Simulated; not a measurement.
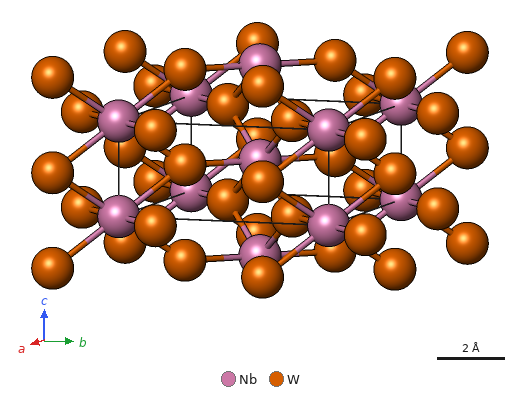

Solid NbW$_{2}$ (built on the rutile_136 type), before the relaxation. The picture is a ball-and-stick view of the cell of the calculation, seen slightly off an axis.

Case: rutile type (P4_2/mnm, No. 136).

Theory: DFT PBE, scalar-relativistic, plane waves, PAW.

Input file:
```yaml
crystal:
  lattice:
    - [6.6331690728, 0.0, 0.0]
    - [0.0, 6.6331690728, 0.0]
    - [0.0, 0.0, 2.8730749655]
  atoms:
    - { symbol: Nb, position: [0.0, 0.0, 0.0] }
    - { symbol: Nb, position: [0.5, 0.5, 0.5] }
    - { symbol: W, position: [0.2656681324, 0.2656681324, 0.0] }
    - { symbol: W, position: [0.2343318676, 0.7656681324, 0.5] }
    - { symbol: W, position: [0.7343318676, 0.7343318676, 0.0] }
    - { symbol: W, position: [0.7656681324, 0.2343318676, 0.5] }
basis:
  ecutwfc: 420
kpoints:
  mp_grid: { grid: [6, 6, 14] }
hamiltonian:
  xc: pbe
scf:
  occupations: { method: gaussian, width: 0.1 }
output:
  forces: true
  stress: true
  eigenvalues: true
relax:
  adjacent_minimum: "off"
  f_tol: 0.01
  max_steps: 80
  cell: { stress_tol: 0.05 }
```

Command:
```bash
dft run input.yaml --threads 1 --pin off --max-ram 2560MiB --backend cpu --events-out ev --progress --plain --runs-dir out
```

**Predict the outcome.**

After 3 accepted moves (5 points after the start) the energy has fallen by 0.7 meV per atom. The largest force component goes from 0.0054 to 0.00043 eV/Å. Pressure: 0.00 GPa at the start and 0.00 GPa at the end. The line search rejected the trial step at point 1 of the run, counted from 0. The SCF was repeated once at an unchanged geometry on a basis and grid sized afresh for the cell, which shifted the energy by less than 0.05 meV per atom at most. No atom moves by more than 0.005 Å relative to the cell. The drawn cell changes as follows: a = b 6.633 → 6.611 Å (−0.3 %), c 2.873 → 2.890 Å (+0.6 %); the volume changes by −0.1 %. Some distances before and after: W3–W3 2.873 → 2.890 Å, Nb1–Nb1 2.873 → 2.890 Å, Nb1–W3 2.492 → 2.486 Å. The space group stays P4_2/mnm (No. 136).

The structure at the end:

```
Nb W
1.0
     6.61065    0.00000    0.00000
     0.00000    6.61065    0.00000
     0.00000    0.00000    2.89006
Nb W
2 4
Direct
  0.00000 0.00000 0.00000
  0.50000 0.50000 0.50000
  0.26591 0.26591 0.00000
  0.23409 0.76591 0.50000
  0.73409 0.73409 0.00000
  0.76591 0.23409 0.50000
```

The PBE cell relaxation behind this (6 atoms in its input) took 90 s (wall time) on one thread of Intel Xeon 6975P-C (Granite Rapids), with a peak memory of 0.68 GiB. The host was shared, and the program was a development build.
